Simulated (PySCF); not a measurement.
## NMR shielding calculation, with input and output: C3H11NO2Si

- system: C3H11NO2Si
- method: GIAO B3LYP/pcSseg-1 NMR shielding, non-relativistic, gas phase (PySCF 2.14.0)

The geometry comes from this level: GFN2-xTB. Figures and captions count atoms from 1; the log counts them from 0 in places.

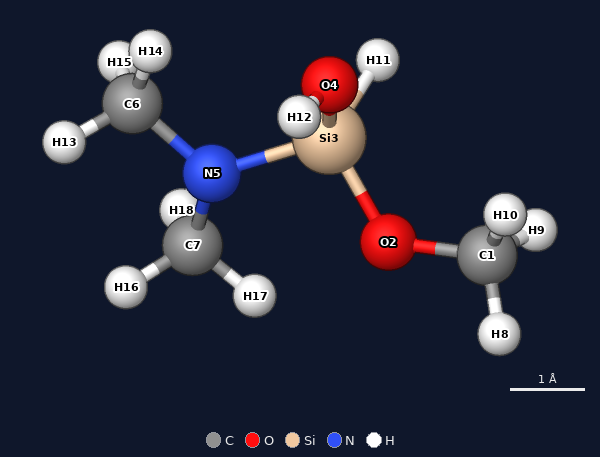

Figure 1. The structure as given in the input (ball-and-stick view, seen at a tilt; atoms are numbered from 1 in the order of the input).

Input
```
{"job": {"kind": "nmr", "xc": "B3LYP", "basis": "pcSseg-1", "pop": true}, "charge": 0, "multiplicity": 1}
C      2.766851    -0.943866    -0.305939
O      1.389585    -0.774579    -0.170279
Si     0.521276     0.420280    -0.854136
O      1.034529     1.921750    -0.485567
N     -1.033304     0.141868    -0.189409
C     -2.060904     1.131311    -0.389112
C     -1.574850    -1.184439    -0.019907
H      3.108669    -1.600852     0.494994
H      2.999583    -1.402416    -1.270113
H      3.291801     0.011854    -0.240391
H      0.682176     0.465515    -2.306268
H      1.012094     2.224065     0.419604
H     -2.730788     1.152872     0.475330
H     -1.604212     2.109016    -0.510632
H     -2.662977     0.918761    -1.281110
H     -2.225696    -1.205696     0.858747
H     -0.758602    -1.884005     0.124242
H     -2.163991    -1.495123    -0.891229
```

The first line tells a small driver script what to run in PySCF; the rest is the geometry in Å.

Launch command:
```bash
OMP_NUM_THREADS=1 python <driver script> task.json out
```

Log
```
coarse grid: 14936 points
cycle   1  E = -615.4445830794  dE =  8.498e-01  |g| = 1.050e+00  |ddm| = 3.653e+00
cycle   2  E = -615.1549771876  dE =  2.896e-01  |g| = 1.631e+00  |ddm| = 2.074e+00
cycle   3  E = -615.6391780687  dE = -4.842e-01  |g| = 1.055e-01  |ddm| = 1.435e+00
cycle   4  E = -615.6407970482  dE = -1.619e-03  |g| = 5.607e-02  |ddm| = 1.128e-01
cycle   5  E = -615.6414397107  dE = -6.427e-04  |g| = 1.500e-02  |ddm| = 5.430e-02
cycle   6  E = -615.6414779267  dE = -3.822e-05  |g| = 4.979e-03  |ddm| = 1.371e-02
cycle   7  E = -615.6414828771  dE = -4.950e-06  |g| = 4.953e-04  |ddm| = 3.345e-03
final grid: 138056 points
cycle   8  E = -615.7094390093  dE = -3.400e-05  |g| = 7.012e-03  |ddm| = 2.032e-02
cycle   9  E = -615.7094324685  dE =  6.541e-06  |g| = 8.854e-03  |ddm| = 1.195e-02
cycle  10  E = -615.7094501543  dE = -1.769e-05  |g| = 1.208e-03  |ddm| = 7.217e-03
cycle  11  E = -615.7094504256  dE = -2.714e-07  |g| = 1.820e-04  |ddm| = 9.966e-04
cycle  12  E = -615.7094504316  dE = -5.937e-09  |g| = 5.733e-05  |ddm| = 1.783e-04
cycle  13  E = -615.7094504322  dE = -6.653e-10  |g| = 9.205e-06  |ddm| = 6.649e-05
```

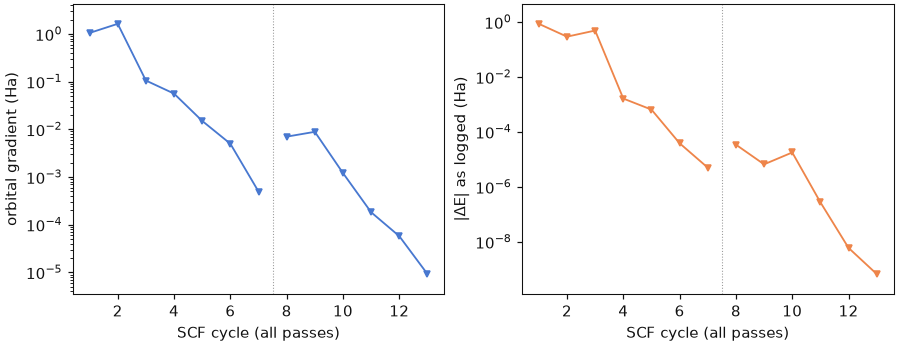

Figure 2. Convergence of the self-consistent field: orbital gradient and size of the energy change against the SCF cycle. The dotted line marks the change from a coarse to the final integration grid. The first 7 cycles use a coarse grid, the final grid takes over at cycle 8, and the field converges after 13 cycles in all.

```
converged SCF energy = -615.7094504322

GIAO shielding tensors (ppm)
atom      isotropic    diamagn.    paramagn.     s11        s22        s33       span
  0 C      130.215     239.130    -108.915    102.104    108.001    180.540     78.436
  1 O      301.133     403.693    -102.560    226.377    327.490    349.531    123.154
  2 Si     387.863     884.341    -496.479    370.101    379.481    414.007     43.907
  3 O      287.516     391.854    -104.338    256.104    259.867    346.577     90.473
  4 N      226.078     329.216    -103.139    205.835    208.236    264.162     58.328
  5 C      143.043     243.619    -100.577    117.740    130.552    180.836     63.097
  6 C      142.375     245.254    -102.879    118.669    127.554    180.902     62.232
  7 H       27.908      28.151      -0.243     23.446     25.659     34.620     11.174
  8 H       27.972      27.523       0.450     23.448     25.563     34.906     11.458
  9 H       27.866      28.185      -0.320     23.044     26.172     34.381     11.337
 10 H       27.517      32.057      -4.540     24.521     25.039     32.991      8.469
 11 H       30.589      34.863      -4.274     23.484     24.541     43.743     20.259
 12 H       29.488      29.735      -0.247     25.126     27.083     36.255     11.129
 13 H       28.777      30.639      -1.863     23.358     28.768     34.204     10.846
 14 H       29.518      28.887       0.631     24.922     27.196     36.436     11.514
 15 H       29.556      30.791      -1.235     25.314     27.100     36.253     10.939
 16 H       28.448      32.280      -3.833     22.591     29.478     33.274     10.684
 17 H       29.625      30.119      -0.494     25.224     27.265     36.386     11.162
```

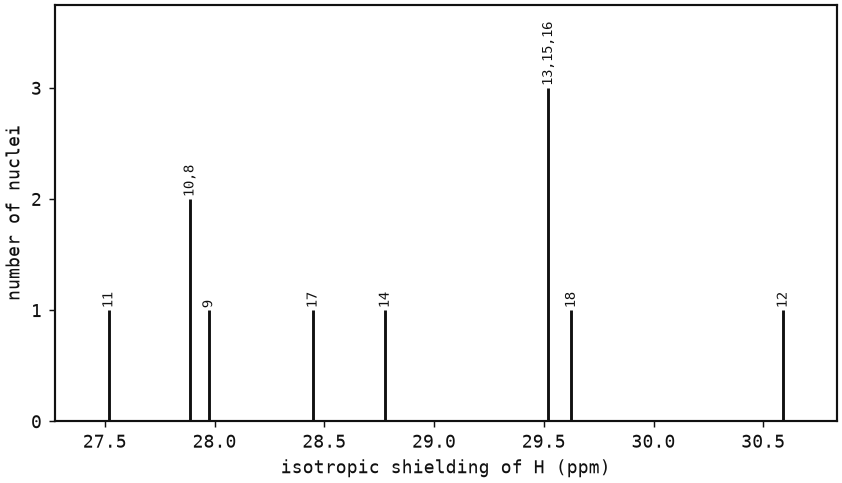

Figure 3. Isotropic shieldings of the hydrogen nuclei in this fixed geometry, labelled by atom number; shielding grows to the right, so chemical shift grows to the left. The least shielded is H11 (27.5 ppm), the most shielded H12 (30.6 ppm).

Summary

| quantity | value |
| --- | --- |
| outcome | converged |
| total energy | −615.709450 hartree |
| HOMO | −6.09 eV |
| LUMO | 0.94 eV |
| dipole moment | 0.91 D |
| isotropic shielding, C | 130.2 to 143.0 ppm |
| isotropic shielding, O | 287.5 to 301.1 ppm |
| isotropic shielding, Si | 387.9 ppm |
| isotropic shielding, N | 226.1 ppm |
| isotropic shielding, H | 27.5 to 30.6 ppm |
| hardware | 1 CPU thread, shared host |
| wall time | 27 s |
| peak memory | 0.79 GiB |

Notes

Settings chosen away from the usual ones: B3LYP/pcSseg-1.

Hardware used: one thread of Intel Xeon Platinum 8488C. The machine was shared with other jobs.
